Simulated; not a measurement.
## Single-point calculation of PbO

The run: single-point calculation of PbO (slab, 8 atoms in the cell). Method and program: DFT, PBEsol, plane waves, PAW, no spin polarisation.

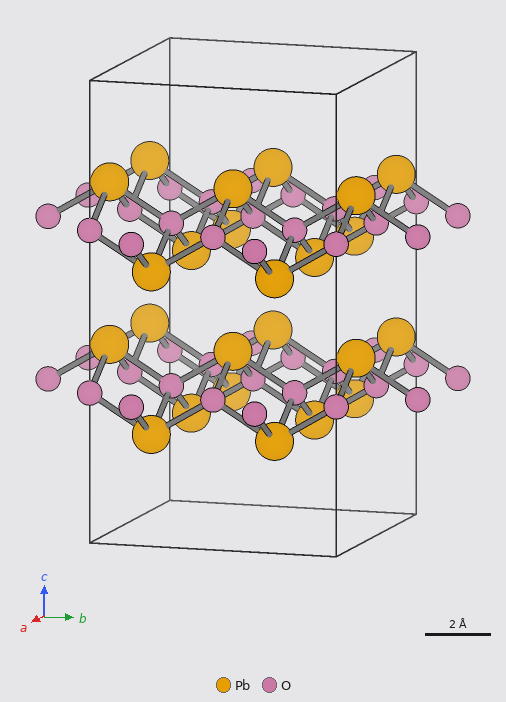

*The input geometry (ball-and-stick view of the 2 × 2 repeat of the cell, with the vacuum cut short, seen slightly off an axis; bonded neighbours outside the cell are drawn too).*

Near neighbours in the crystal (not all of them lie inside the picture): Pb has 4 O at 2.32 Å; O has 4 Pb at 2.32 Å.

### Results in brief

| quantity | value |
| --- | --- |
| outcome | converged |
| electrons treated | 80 |
| free energy | −49261.6567 eV |
| Fermi energy | 2.314 eV |
| gap on the k-point mesh | 2.15 eV |
| largest force (length of the vector) | 0.001 eV/Å |
| hardware | 2 threads of Arm Neoverse V1, 24 GiB of memory available, shared host |
| wall time | 12 s (CPU time 23 s) |
| peak memory | 0.58 GiB |

### Notes

Settings chosen away from the usual ones: scf.initial_density.chi_scale set to 0.1. Spin–orbit coupling is left out, which matters for Pb.

### The input
```yaml
crystal:
  lattice:
    - [3.9879609043, 0.0, 0.0]
    - [0.0, 3.9879609043, 0.0]
    - [0.0, 0.0, 22.4438944762]
  atoms:
    - { symbol: Pb, position: [0.0, 0.5, 0.3339680383] }
    - { symbol: O, position: [0.0, 0.0, 0.3867982764] }
    - { symbol: O, position: [0.5, 0.5, 0.3867982764] }
    - { symbol: Pb, position: [0.5, 0.0, 0.4396850881] }
    - { symbol: Pb, position: [0.0, 0.5, 0.5603148885] }
    - { symbol: O, position: [0.0, 0.0, 0.6132017397] }
    - { symbol: O, position: [0.5, 0.5, 0.6132017397] }
    - { symbol: Pb, position: [0.5, 0.0, 0.6660319529] }
basis:
  ecutwfc: 420
kpoints:
  mp_grid: { grid: [7, 7, 1] }
hamiltonian:
  xc: pbesol
scf:
  occupations: { method: gaussian, width: 0.05 }
  initial_density: { chi_scale: 0.1 }
output:
  forces: true
  eigenvalues: true
efield:
  axis: 3
  dipole_correction: true
  ramp_width: 0.04
```

Launch command:
```bash
dft run input.yaml --threads 2 --pin off --max-ram 5632MiB --backend cpu --events-out ev --progress --plain --runs-dir out
```

### Output
```
Engine: dft, aarch64-unknown-linux-gnu
Pseudopotentials: kind: paw
Pseudopotential: Pb, paw, valence charge 14, recommended cutoff 420 eV (normal), Pb.paw
Pseudopotential: O, paw, valence charge 6, recommended cutoff 420 eV (normal), O.paw
Functional definition: PBEsol
  exchange = pbesol_x
  correlation = pbesol_c
Crystal: 8 atoms, lattice volume = 356.944 Å³
Basis set: ecut = 420 eV, 6995 PW (Γ), exchange–correlation on 54×54×320 points (8 copies of the dense FFT grid, shifted against one another)
Bands: 48, of which v1, the nominal top of the filled ones, is band 40 counted from 1 (39 counted from 0)
Symmetry: 8 space group operations
k-points: 10 of 49
Non-local potential: Pb, projectors of the file, l = 0: 2, l = 1: 2, l = 2: 2, l = 3: 2
Non-local potential: O, projectors of the file, l = 0: 2, l = 1: 2, l = 2: 1
PAW form: soft (Blöchl's): semilocal exchange-correlation on the pseudo side does not see the compensation charge
PAW frozen core: Pb, regenerated for the run's functional, and the local potential with it (the file was generated under x = pbe(κ = 0.804, μ = 0.2195149727645171), c = pbe(β = 0.06672455060314922))
PAW frozen core: O, regenerated for the run's functional, and the local potential with it (the file was generated under x = pbe(κ = 0.804, μ = 0.2195149727645171), c = pbe(β = 0.06672455060314922))
PAW one-centre angular grid: Pb, 590 points (default); XC on 64 Gauss nodes
PAW one-centre angular grid: O, 110 points (default); XC on 64 Gauss nodes
Initial density: superposition of atomic densities (chi_scale 0.1, normalization cell, long waves kept (reshape's long-wave potential 0.57 eV rms))
Initial wavefunctions: pseudopotential atomic-orbital guess
Functional: x = pbesol(κ = 0.804, μ = 0.12345679012345678), c = pbesol(β = 0.046)
SCF iter   1: F=—  HF=-49262.504721 eV  |F-HF|=—  |Δ(HF+E_count)|=         —  Δρ=2.73e-2  dr2=3.32e0  ethr=3.10e-3  p=-0.000 e·Å  D=-2.05e-7 V/Å  ΔV_dip=0.00 eV  dr2_dipole=4.10e-8  V_vac-E_F(+/−)=4.70/4.70 eV  ⟨swp⟩=9.2  Hψ=2315  notcnv=0
efield: sawtooth ramp at fractional position 0.9800 (placed from the atoms, in the widest stretch of the axis that holds none; the zero of the levels goes with the place), width 0.0400; the density the first Hamiltonian is built on has a dipole p = -0.000 e·Å; the dipole correction subtracts the counter field D = -2.05e-7 V/Å, which shifts the + side's vacuum level by +0.00 eV against the − side's; the planar-averaged density in the ramp window peaks in size at 5.9e-6 e/Å³
preconditioner: auto → Resta (q_TF=auto, 2.126 Å⁻¹)  ε∞=2.3  [insulator: Δε(μ)=2.431 eV  Ē_g=15.405 eV  σ=0.050 eV  W_gap=1.00  n_scr=58 (ndim 8)  ℏωp=17.6 eV  f_vac=0.513  D(μ)=0.00/eV (n_scr^D=0)  ε∞_Penn≈2.3  vacuum switching on, ρ_ref=1.7e-2 e/Å³]
SCF iter   2: F=—  HF=-49261.762947 eV  |F-HF|=—  |Δ(HF+E_count)|=   7.42e-1  Δρ=1.78e-2  dr2=7.35e-1  ethr=3.10e-3  p=0.000 e·Å  D=4.71e-5 V/Å  ΔV_dip=-0.00 eV  dr2_dipole=9.71e-8  V_vac-E_F(+/−)=3.69/3.69 eV  ⟨swp⟩=3.7  Hψ=1036  notcnv=0  defer=31
SCF iter   3: F=—  HF=-49261.702619 eV  |F-HF|=—  |Δ(HF+E_count)|=   6.03e-2  Δρ=8.27e-3  dr2=3.83e-1  ethr=9.18e-4  p=-0.000 e·Å  D=-3.07e-5 V/Å  ΔV_dip=0.00 eV  dr2_dipole=4.27e-8  V_vac-E_F(+/−)=3.78/3.78 eV  ⟨swp⟩=3.6  Hψ=962  notcnv=0  defer=31
SCF iter   4: F=—  HF=-49261.650725 eV  |F-HF|=—  |Δ(HF+E_count)|=   5.19e-2  Δρ=2.46e-3  dr2=1.55e-2  ethr=4.79e-4  p=-0.000 e·Å  D=-5.23e-6 V/Å  ΔV_dip=0.00 eV  dr2_dipole=1.97e-10  V_vac-E_F(+/−)=3.37/3.37 eV  ⟨swp⟩=2.9  Hψ=794  notcnv=0  defer=33
SCF iter   5: F=—  HF=-49261.656025 eV  |F-HF|=—  |Δ(HF+E_count)|=   5.30e-3  Δρ=3.69e-4  dr2=4.70e-4  ethr=1.94e-5  p=0.000 e·Å  D=7.73e-6 V/Å  ΔV_dip=-0.00 eV  dr2_dipole=2.01e-11  V_vac-E_F(+/−)=3.29/3.29 eV  ⟨swp⟩=2.0  Hψ=643  notcnv=0  defer=33
SCF iter   6: F=—  HF=-49261.656511 eV  |F-HF|=—  |Δ(HF+E_count)|=   4.86e-4  Δρ=1.23e-4  dr2=4.71e-5  ethr=5.88e-7  p=0.000 e·Å  D=2.60e-6 V/Å  ΔV_dip=-0.00 eV  dr2_dipole=1.71e-8  V_vac-E_F(+/−)=3.28/3.28 eV  ⟨swp⟩=2.1  Hψ=810  notcnv=0  defer=33
SCF iter   7: F=—  HF=-49261.656703 eV  |F-HF|=—  |Δ(HF+E_count)|=   1.92e-4  Δρ=5.81e-5  dr2=2.17e-5  ethr=5.89e-8  p=-0.000 e·Å  D=-4.18e-5 V/Å  ΔV_dip=0.00 eV  dr2_dipole=2.84e-7  V_vac-E_F(+/−)=3.29/3.28 eV  ⟨swp⟩=2.1  Hψ=815  notcnv=0  defer=33
SCF iter   8: F=—  HF=-49261.656700 eV  |F-HF|=—  |Δ(HF+E_count)|=   2.52e-6  Δρ=2.84e-5  dr2=3.36e-6  ethr=2.71e-8  p=0.000 e·Å  D=3.85e-5 V/Å  ΔV_dip=-0.00 eV  dr2_dipole=1.32e-7  V_vac-E_F(+/−)=3.28/3.28 eV  ⟨swp⟩=2.4  Hψ=685  notcnv=0  defer=33
SCF iter   9: F=—  HF=-49261.656700 eV  |F-HF|=—  |Δ(HF+E_count)|=   1.11e-7  Δρ=8.09e-6  dr2=4.03e-7  ethr=4.20e-9  p=-0.000 e·Å  D=-1.73e-5 V/Å  ΔV_dip=0.00 eV  dr2_dipole=1.49e-8  V_vac-E_F(+/−)=3.28/3.28 eV  ⟨swp⟩=2.0  Hψ=577  notcnv=0  defer=33
SCF iter  10: F=-49261.656700 eV  HF=-49261.656700 eV  |F-HF|=3.84e-8  |Δ(HF+E_count)|=   6.03e-8  Δρ=3.10e-6  dr2=2.34e-8  ethr=1.25e-10  p=0.000 e·Å  D=1.13e-6 V/Å  ΔV_dip=-0.00 eV  dr2_dipole=7.38e-11  V_vac-E_F(+/−)=3.28/3.28 eV  ⟨swp⟩=14.8  Hψ=2588  notcnv=0
SCF 1 converged in 10 iterations: F = -49261.656700 eV  dr2 = 2.34e-8
  greatest PAW one-centre occupation: 0.983 electrons in one spin orbital (limit 2), on the Pb atom at site 7 (counted from 0), in its partial waves of l = 2
```

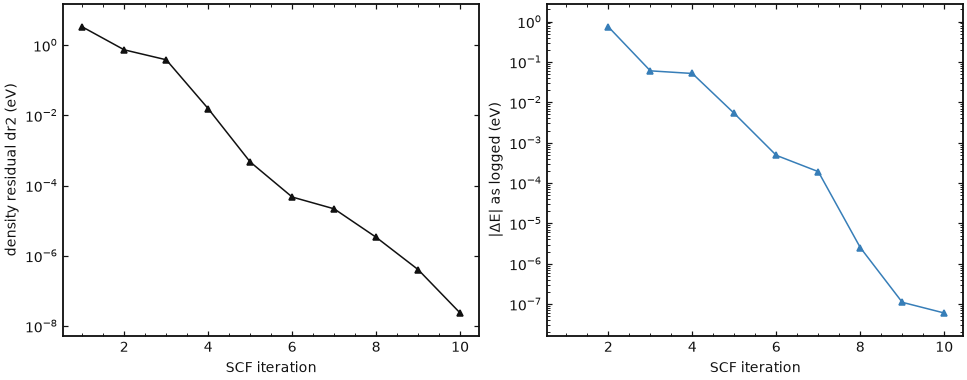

*Convergence of the self-consistent field: density residual dr2 and size of the energy change against the SCF iteration.*

The residual falls at every step.

```
SCF converged after 10 iterations
Free energy (F): -49261.656700 eV
Harris-Foulkes:  -49261.656700 eV  (|F-HF|=3.84e-8)
Internal energy: -49261.656700 eV  (E = F + TS)
E sigma→0 (E₀):  -49261.656700 eV
Fermi energy:    2.314372 eV
Dipole field:    D = -0.000008 V/Å  (p = -0.000015 e·Å, saw-weighted, corrected)
Work function:   Φ+ = 3.2830 eV   Φ− = 3.2828 eV
Levels:          The Fermi level and band energies are counted from a zero that moves with the ramp; work functions are not
--- Per-component energies (eV) ---
  E_band       = -769.490037
  E_kinetic    = 1852.657340
  E_local      = -51242.769019  (includes V_loc(G=0)·N_el)
  E_nonlocal   = 1605.623337
  E_hartree    = 24702.340752
  E_xc         = -1165.169109
  E_vxc        = -901.956214  (∫ρ·V_xc dr)
  E_paw        = -41634.534368  (= ΣΔE_a)
  E_vpaw       = -1487.744307  (= ΣTr[D̂ρ^β])
  E_aug_tail   = 0.009650  (compensation charges beyond the density's cutoff)
  E_efield     = 0.000000  (sawtooth field / dipole correction)
  E_vefield    = 0.000000  (∫n·V_field dr)
  E_ewald      = 16619.795100
  E_core_change = 0.389618  (= ΣΔE_core)
  E_smearing   = -0.000000  (= −TS)
  E_closure    = -0.000000  (closes the sum)
  Σ components = -49261.656700   (vs F -49261.656700, Δ=0.00e0)
--- Forces (eV/Å), atoms counted from 1 ---
  atom   1  Pb     0.00000000     0.00000000    -0.00033900
  atom   2  O      0.00000000     0.00000000    -0.00084512
  atom   3  O      0.00000000     0.00000000    -0.00084512
  atom   4  Pb     0.00000000     0.00000000     0.00045749
  atom   5  Pb    -0.00000000     0.00000000    -0.00043289
  atom   6  O      0.00000000     0.00000000     0.00084252
  atom   7  O     -0.00000000     0.00000000     0.00084252
  atom   8  Pb     0.00000000     0.00000000     0.00034508
  max |Σ_I F_I| component: 2.55e-5 eV/Å
--- Band table (eV; the first three rows and the last of 10) ---
  k-point 0: bands = ["-16.8374", "-16.8266", "-16.3056", "-16.2987", "-14.4825", "-14.4825", "-14.4572", "-14.4572", "-14.4456", "-14.4312", "-14.4172", "-14.3956", "-14.3311", "-14.3197", "-14.3123", "-14.3123", "-14.2824", "-14.2824", "-14.2738", "-14.2650", "-14.2602", "-14.2455", "-12.8728", "-12.8666", "-6.8348", "-6.1422", "-4.5447", "-3.4897", "-2.7860", "-2.7860", "-2.7134", "-2.7134", "-0.2650", "-0.2463", "-0.2248", "-0.2248", "-0.2117", "-0.2117", "0.7474", "1.2257", "3.3903", "3.5039", "3.6344", "5.5271", "5.8799", "5.8799", "5.9276", "6.2584"]
  k-point 1: bands = ["-16.7953", "-16.7875", "-16.3203", "-16.3151", "-14.4767", "-14.4714", "-14.4586", "-14.4489", "-14.4309", "-14.4176", "-14.4033", "-14.3822", "-14.3566", "-14.3455", "-14.3093", "-14.2874", "-14.2861", "-14.2812", "-14.2564", "-14.2485", "-14.2147", "-14.2065", "-12.9280", "-12.9220", "-6.7628", "-6.1583", "-4.6494", "-3.8296", "-2.7752", "-2.7447", "-2.6666", "-2.6008", "-0.6375", "-0.5589", "-0.3623", "-0.3502", "-0.2250", "-0.0847", "0.7536", "1.2390", "3.8353", "3.9003", "4.0993", "4.7256", "5.7336", "6.0685", "6.1662", "6.1773"]
  k-point 2: bands = ["-16.6900", "-16.6889", "-16.3684", "-16.3677", "-14.4609", "-14.4599", "-14.4421", "-14.4268", "-14.3987", "-14.3924", "-14.3861", "-14.3765", "-14.3625", "-14.3427", "-14.2991", "-14.2853", "-14.2776", "-14.2745", "-14.2526", "-14.2509", "-14.0459", "-14.0446", "-13.1085", "-13.1023", "-6.5430", "-6.1471", "-4.9996", "-4.6031", "-2.7639", "-2.5800", "-2.3293", "-2.2808", "-1.0018", "-0.9797", "-0.7379", "-0.7310", "-0.4799", "-0.0340", "0.6986", "1.0075", "4.0813", "4.6225", "4.6939", "4.8426", "5.3280", "5.6254", "6.3695", "6.6145"]
  k-point 9: bands = ["-16.4854", "-16.4852", "-16.4618", "-16.4614", "-14.3929", "-14.3898", "-14.3845", "-14.3724", "-14.3310", "-14.3267", "-14.3212", "-14.3135", "-14.2954", "-14.2941", "-14.2812", "-14.2802", "-14.2715", "-14.2631", "-14.2591", "-14.2577", "-13.5343", "-13.4809", "-13.4361", "-13.3885", "-6.7429", "-6.7219", "-6.6322", "-6.5865", "-2.5220", "-2.2288", "-2.2143", "-2.0072", "-0.5359", "-0.4426", "-0.2790", "-0.1018", "0.1642", "0.1953", "0.4016", "0.4022", "3.3899", "3.4324", "4.5558", "4.9039", "5.7137", "5.8257", "6.5928", "6.9121"]
```
